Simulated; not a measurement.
# Run report: TiNH2Cl3 (charge +1), geometry relaxation

The run: geometry relaxation of TiNH2Cl3, charge +1, multiplicity 2. Method and program: r2SCAN/def2-SVP, UKS.

The geometry comes from this level: PBE0-D4/def2-TZVP. Figures and captions count atoms from 1; the log counts them from 0 in places.

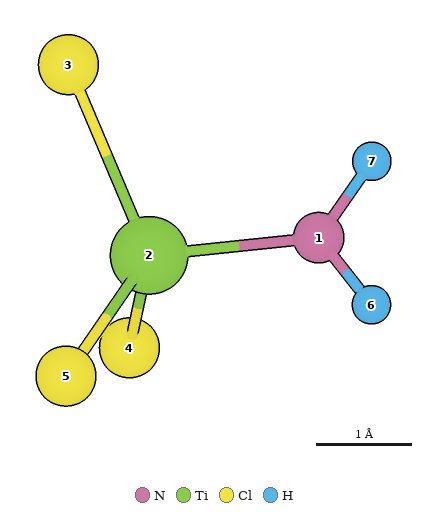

Fig. 1: The input geometry (ball-and-stick view, seen at a tilt; atoms are numbered from 1 in the order of the input). Sticks mark near contacts.

Key numbers:

```csv
quantity,value
outcome,converged
total energy,−2285.204835 hartree
basis functions,109
largest force,0.001 eV/Å
⟨S²⟩,0.761
SCF solution under orbital rotations,stable
hardware,"1 thread of Arm Neoverse V1, 24 GiB of memory available, shared host"
wall time,4.8 min
peak memory,0.3 GiB
```

The input:
```yaml
crystal:
  periodic: [false, false, false]
  atoms:
    - {symbol: N, position_ang: [-0.676400, 0.479600, 0.813100]}
    - {symbol: Ti, position_ang: [0.416000, -0.273300, -0.459100]}
    - {symbol: Cl, position_ang: [1.922500, -1.442100, 0.599700]}
    - {symbol: Cl, position_ang: [-0.771400, -1.594700, -1.742800]}
    - {symbol: Cl, position_ang: [1.232300, 1.358700, -1.654500]}
    - {symbol: H, position_ang: [-1.200200, 1.334700, 0.679200]}
    - {symbol: H, position_ang: [-0.861700, 0.068900, 1.718900]}
basis:
  gaussian: {orbitals: def2-SVP}
relax: {}
total_charge: 1
hamiltonian: {xc: {name: r2SCAN}}
magnetization: {spin_polarized: true, initial_magnetization: 1}
```

Launch command:
```bash
dft run job.yaml --threads 1 --pin off --max-ram 3480MiB --events-out events.jsonl --progress --plain --runs-dir runs
```

Log:
```
The last accepted step is kept in runs//last_step.txt (removed where the run ends without a failure and the disk answers)
Functional definition: r2SCAN
  name "r2SCAN"
  parameter k0 = 0.174
  parameter k1 = 0.065
  parameter a1 = 4.9479
  exchange = r2scan_x(k0 = k0, k1 = k1, a1 = a1)
  correlation = r2scan_c
1253 factors; their error is unknown
mean field evaluation 1: about -62168.6377 eV, gradient 5.6e1 eV
mean field evaluation 2: about -62088.9976 eV, gradient 1.1e2 eV
mean field evaluation 4: about -62144.5278 eV, gradient 1.1e2 eV
mean field evaluation 8: about -62183.1424 eV, gradient 3.3e0 eV
mean field evaluation 16: about -62183.1592 eV, gradient 1.8e-2 eV
mean field evaluation 32: about -62180.2920 eV, gradient 1.6e1 eV
mean field -62183.15921112 eV, -2285.1889517494 hartree, gradient 2.0e-5 eV, S^2 0.772056; 6 other end points of the search recorded, 0 dependent functions left out
the calculation of the forces begins
reference -62183.15926039 eV, -2285.1889535601 hartree; 41, 40 occupied and 68, 69 virtual orbitals, 1253 factors
relax step   1: F+E_penalty+E_count = -62183.15921112 eV  Δ(F+E_penalty+E_count) = +0.000e0 eV  max|allowed force component| = 2.563e0 eV/Å  Δτ_max = 0.0000 Å  (157 SCF iters, accepted)
these checks for a lower state are left out or cut short: starts, cluster_reference, orbital_swaps, neighbouring_geometries, increment
1253 factors; their error is unknown
mean field evaluation 64: about -62183.3912 eV, gradient 1.3e-1 eV
mean field -62183.39131981 eV, -2285.1974815866 hartree, gradient 1.8e-5 eV, S^2 0.767589; 0 other end points of the search recorded, 0 dependent functions left out
the calculation of the forces begins
reference -62183.39136975 eV, -2285.1974834218 hartree; 41, 40 occupied and 68, 69 virtual orbitals, 1253 factors
relax step   2: F+E_penalty+E_count = -62183.39131981 eV  Δ(F+E_penalty+E_count) = -2.321e-1 eV  max|allowed force component| = 1.587e0 eV/Å  Δτ_max = 0.1372 Å  (48 SCF iters, accepted)
these checks for a lower state are left out or cut short: starts, cluster_reference, orbital_swaps, neighbouring_geometries, increment
1253 factors; their error is unknown
mean field -62183.49591943 eV, -2285.2013255516 hartree, gradient 8.2e-6 eV, S^2 0.761841; 0 other end points of the search recorded, 0 dependent functions left out
the calculation of the forces begins
reference -62183.49597035 eV, -2285.2013274228 hartree; 41, 40 occupied and 68, 69 virtual orbitals, 1253 factors
relax step   3: F+E_penalty+E_count = -62183.49591943 eV  Δ(F+E_penalty+E_count) = -1.046e-1 eV  max|allowed force component| = 1.877e0 eV/Å  Δτ_max = 0.1377 Å  (48 SCF iters, accepted)
these checks for a lower state are left out or cut short: starts, cluster_reference, orbital_swaps, neighbouring_geometries, increment
1253 factors; their error is unknown
mean field -62183.54223887 eV, -2285.2030277598 hartree, gradient 2.1e-5 eV, S^2 0.759376; 0 other end points of the search recorded, 0 dependent functions left out
the calculation of the forces begins
reference -62183.54229056 eV, -2285.2030296591 hartree; 41, 40 occupied and 68, 69 virtual orbitals, 1253 factors
relax step   4: F+E_penalty+E_count = -62183.54223887 eV  Δ(F+E_penalty+E_count) = -4.632e-2 eV  max|allowed force component| = 1.011e0 eV/Å  Δτ_max = 0.0658 Å  (45 SCF iters, accepted)
these checks for a lower state are left out or cut short: starts, cluster_reference, orbital_swaps, neighbouring_geometries, increment
1253 factors; their error is unknown
mean field -62183.58999170 eV, -2285.2047826440 hartree, gradient 2.3e-5 eV, S^2 0.760617; 0 other end points of the search recorded, 0 dependent functions left out
the calculation of the forces begins
reference -62183.59004315 eV, -2285.2047845347 hartree; 41, 40 occupied and 68, 69 virtual orbitals, 1253 factors
relax step   5: F+E_penalty+E_count = -62183.58999170 eV  Δ(F+E_penalty+E_count) = -4.775e-2 eV  max|allowed force component| = 1.087e-1 eV/Å  Δτ_max = 0.0419 Å  (40 SCF iters, accepted)
these checks for a lower state are left out or cut short: starts, cluster_reference, orbital_swaps, neighbouring_geometries, increment
1253 factors; their error is unknown
mean field evaluation 96: about -62183.5910 eV, gradient 7.3e-5 eV
mean field -62183.59103041 eV, -2285.2048208157 hartree, gradient 1.0e-5 eV, S^2 0.760713; 0 other end points of the search recorded, 0 dependent functions left out
the calculation of the forces begins
reference -62183.59108187 eV, -2285.2048227069 hartree; 41, 40 occupied and 68, 69 virtual orbitals, 1253 factors
relax step   6: F+E_penalty+E_count = -62183.59103041 eV  Δ(F+E_penalty+E_count) = -1.039e-3 eV  max|allowed force component| = 2.267e-2 eV/Å  Δτ_max = 0.0139 Å  (42 SCF iters, accepted)
these checks for a lower state are left out or cut short: starts, cluster_reference, orbital_swaps, neighbouring_geometries, increment
1253 factors; their error is unknown
mean field -62183.59133810 eV, -2285.2048321231 hartree, gradient 2.0e-5 eV, S^2 0.760599; 0 other end points of the search recorded, 0 dependent functions left out
the calculation of the forces begins
reference -62183.59138960 eV, -2285.2048340157 hartree; 41, 40 occupied and 68, 69 virtual orbitals, 1253 factors
relax step   7: F+E_penalty+E_count = -62183.59133810 eV  Δ(F+E_penalty+E_count) = -3.077e-4 eV  max|allowed force component| = 1.291e-2 eV/Å  Δτ_max = 0.0116 Å  (41 SCF iters, accepted)
these checks for a lower state are left out or cut short: starts, cluster_reference, orbital_swaps, neighbouring_geometries, increment
1253 factors; their error is unknown
mean field -62183.59137725 eV, -2285.2048335618 hartree, gradient 1.0e-5 eV, S^2 0.760581; 0 other end points of the search recorded, 0 dependent functions left out
the calculation of the forces begins
reference -62183.59142875 eV, -2285.2048354546 hartree; 41, 40 occupied and 68, 69 virtual orbitals, 1253 factors
relax step   8: F+E_penalty+E_count = -62183.59137725 eV  Δ(F+E_penalty+E_count) = -3.915e-5 eV  max|allowed force component| = 1.048e-3 eV/Å  Δτ_max = 0.0052 Å  (34 SCF iters, accepted)
1253 factors; their error is unknown
mean field evaluation 128: about -62182.7105 eV, gradient 1.1e1 eV
```

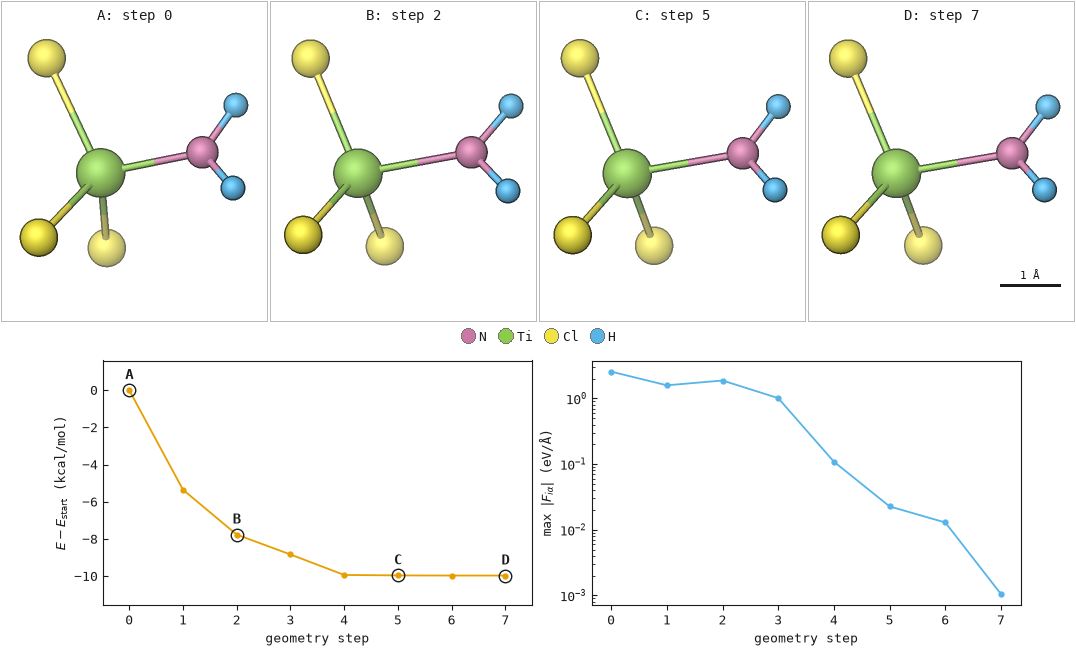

Fig. 2: Frames of the relaxation (ball-and-stick view, seen at a tilt) above the curves, on which the letters mark them (the first geometry is step 0 here and step 1 in the log).

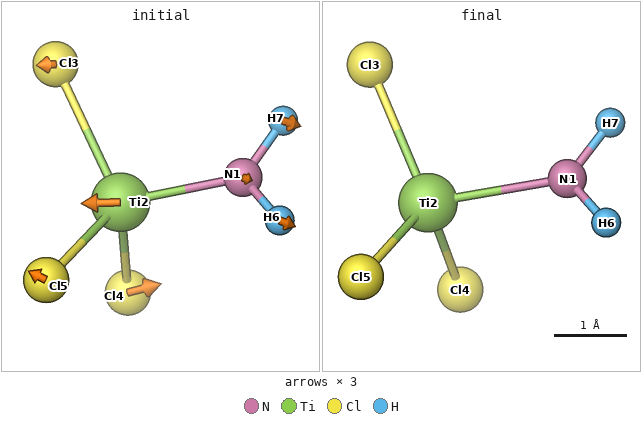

Fig. 3: Before (left) and after (right) the relaxation, at one scale (ball-and-stick view, seen at a tilt). The orange arrows give the displacements, magnified 3 times. Ti2 moves most after the best rigid fit: 0.19 Å. By element the largest moves are Ti 0.19 Å, Cl 0.18 Å, H 0.10 Å, N 0.05 Å. Among the contacts that change: N1–Ti2 1.838 → 2.056 Å, Ti2–Cl3 2.181 → 2.130 Å, Ti2–Cl4 2.192 → 2.141 Å, N1–H6 1.012 → 1.033 Å. Among the angles that change: N1–Ti2–Cl4 109.3° → 97.3°, Cl4–Ti2–Cl5 109.4° → 115.0°, Cl3–Ti2–Cl4 109.6° → 115.0°. The energy falls by 9.97 kcal/mol in 7 geometry steps. Largest force component: 2.6 eV/Å at the start, 0.001 eV/Å at the end. (Atoms are counted from 1 in the order of the input.)

```
mean field -62183.59137725 eV, -2285.2048335618 hartree, gradient 1.1e-5 eV, S^2 0.760581; 2 other end points of the search recorded, 0 dependent functions left out
the calculation of the forces begins
reference -62183.59142875 eV, -2285.2048354546 hartree; 41, 40 occupied and 68, 69 virtual orbitals, 1253 factors
Total energy: -62183.59142875 eV, -2285.2048354546 hartree
Atom 0 at    -0.729286     0.473216     0.820796 Å, force     0.000645    -0.000037    -0.000274 eV/Å
Atom 1 at     0.564929    -0.321833    -0.565194 Å, force     0.001048     0.000641     0.000358 eV/Å
Atom 2 at     2.009834    -1.415974     0.553738 Å, force     0.000283     0.000133    -0.000266 eV/Å
Atom 3 at    -0.864572    -1.521064    -1.615718 Å, force    -0.000965    -0.000353    -0.000093 eV/Å
Atom 4 at     1.327228     1.338149    -1.660905 Å, force     0.000318    -0.000284    -0.000083 eV/Å
Atom 5 at    -1.286772     1.332309     0.689341 Å, force    -0.000457    -0.000397     0.000611 eV/Å
Atom 6 at    -0.960260     0.046997     1.732442 Å, force    -0.000873     0.000297    -0.000253 eV/Å
Dipole moment:    -0.752447     0.459858     0.802767 e Å
```

Trajectory as extended XYZ (Å, eV, eV/Å), 8 frames, from step=1 to step=8:
```
7
Properties=species:S:1:pos:R:3:forces:R:3 step=1 energy=-62183.15921
N    -0.6764    0.4796    0.8131   -1.0818   0.5448   1.0021
Ti    0.4160   -0.2733   -0.4591    2.5632  -1.3956  -2.4925
Cl    1.9225   -1.4421    0.5997   -0.4806   0.4315  -0.2288
Cl   -0.7714   -1.5947   -1.7428    0.0015   0.2938   0.3683
Cl    1.2323    1.3587   -1.6545   -0.2645  -0.4111   0.4582
H    -1.2002    1.3347    0.6792   -0.5075   0.7867   0.0209
H    -0.8617    0.0689    1.7189   -0.2304  -0.2502   0.8719
7
Properties=species:S:1:pos:R:3:forces:R:3 step=2 energy=-62183.39132
N    -0.7787    0.4074    0.7571   -0.5056   1.1753   1.5866
Ti    0.4751   -0.3014   -0.5102    1.0909  -0.9493  -1.5337
Cl    1.9431   -1.4064    0.5974   -0.1712   0.1602  -0.0461
Cl   -0.8168   -1.5781   -1.7059    0.1124   0.2109   0.2314
Cl    1.2603    1.3591   -1.6221   -0.1090  -0.1310   0.1914
H    -1.1815    1.3660    0.6925   -0.1584  -0.4184  -0.0642
H    -0.8404    0.0852    1.7457   -0.2591  -0.0476  -0.3654
7
Properties=species:S:1:pos:R:3:forces:R:3 step=3 energy=-62183.49592
N    -0.6776    0.4820    0.8136   -1.8769   0.6585   1.4243
Ti    0.5723   -0.3231   -0.5676   -0.1884  -0.2764  -0.3114
Cl    2.0022   -1.4193    0.5571    0.1048  -0.0506   0.0473
Cl   -0.8715   -1.5355   -1.6333    0.2241   0.2257   0.2113
Cl    1.3206    1.3418   -1.6557    0.0673   0.0710  -0.0548
H    -1.3144    1.3417    0.6866    1.0574  -1.1580   0.0374
H    -0.9705    0.0442    1.7538    0.6117   0.5298  -1.3541
7
Properties=species:S:1:pos:R:3:forces:R:3 step=4 energy=-62183.54224
N    -0.7415    0.4749    0.8278    1.0114  -0.5620  -0.9975
Ti    0.5841   -0.3516   -0.6069   -0.5842   0.2235   0.4687
Cl    1.9938   -1.3979    0.5884    0.0984  -0.0911   0.0306
Cl   -0.8992   -1.5247   -1.6127    0.0675  -0.0049  -0.0282
Cl    1.3099    1.3658   -1.6242    0.0583   0.0752  -0.1034
H    -1.2647    1.3341    0.6518   -0.3578   0.2892   0.2307
H    -0.9213    0.0313    1.7303   -0.2936   0.0700   0.3990
7
Properties=species:S:1:pos:R:3:forces:R:3 step=5 energy=-62183.58999
N    -0.7224    0.4688    0.8131   -0.0511   0.0314   0.0529
Ti    0.5608   -0.3336   -0.5770    0.0005   0.0327   0.0358
Cl    1.9989   -1.4075    0.5715   -0.0037  -0.0093  -0.0164
Cl   -0.8762   -1.5285   -1.6238    0.0099   0.0000  -0.0029
Cl    1.3157    1.3519   -1.6405   -0.0026  -0.0176  -0.0113
H    -1.2764    1.3327    0.6773    0.0473  -0.1087   0.0454
H    -0.9392    0.0480    1.7339   -0.0003   0.0716  -0.1034
7
Properties=species:S:1:pos:R:3:forces:R:3 step=6 energy=-62183.59103
N    -0.7249    0.4711    0.8167   -0.0065   0.0079   0.0143
Ti    0.5642   -0.3253   -0.5686   -0.0227  -0.0223  -0.0208
Cl    1.9998   -1.4167    0.5653    0.0106   0.0027  -0.0058
Cl   -0.8657   -1.5252   -1.6215    0.0177   0.0171   0.0156
Cl    1.3152    1.3472   -1.6535    0.0123  -0.0031  -0.0021
H    -1.2794    1.3322    0.6838   -0.0016  -0.0179   0.0140
H    -0.9481    0.0486    1.7324   -0.0098   0.0157  -0.0152
7
Properties=species:S:1:pos:R:3:forces:R:3 step=7 energy=-62183.59134
N    -0.7276    0.4727    0.8197   -0.0027   0.0001   0.0010
Ti    0.5645   -0.3231   -0.5664    0.0129   0.0037   0.0000
Cl    2.0067   -1.4168    0.5575   -0.0023   0.0051  -0.0066
Cl   -0.8645   -1.5220   -1.6174   -0.0039  -0.0023  -0.0016
Cl    1.3235    1.3412   -1.6589    0.0008  -0.0082   0.0037
H    -1.2850    1.3317    0.6876   -0.0023   0.0009   0.0019
H    -0.9564    0.0480    1.7325   -0.0024   0.0006   0.0016
7
Properties=species:S:1:pos:R:3:forces:R:3 step=8 energy=-62183.59138
N    -0.7293    0.4732    0.8208    0.0006   0.0000  -0.0003
Ti    0.5649   -0.3218   -0.5652    0.0010   0.0006   0.0004
Cl    2.0098   -1.4160    0.5537    0.0003   0.0001  -0.0003
Cl   -0.8646   -1.5211   -1.6157   -0.0010  -0.0004  -0.0001
Cl    1.3272    1.3381   -1.6609    0.0003  -0.0003  -0.0001
H    -1.2868    1.3323    0.6893   -0.0005  -0.0004   0.0006
H    -0.9603    0.0470    1.7324   -0.0009   0.0003  -0.0003
```

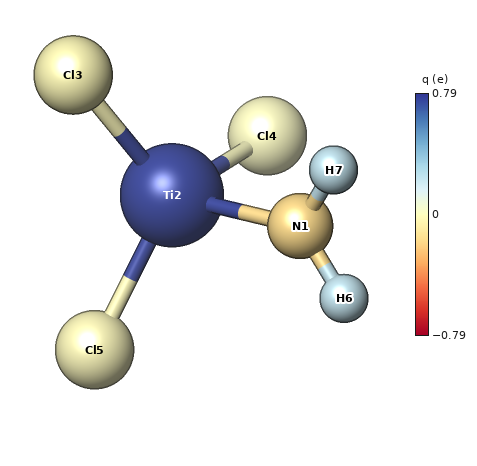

Fig. 4: Mulliken charges, as the colour of each atom (ball-and-stick view, seen at a tilt; atoms are numbered from 1 in the order of the input). By element: N −0.17, Ti +0.75, Cl −0.03 to −0.01 and H +0.24 e.
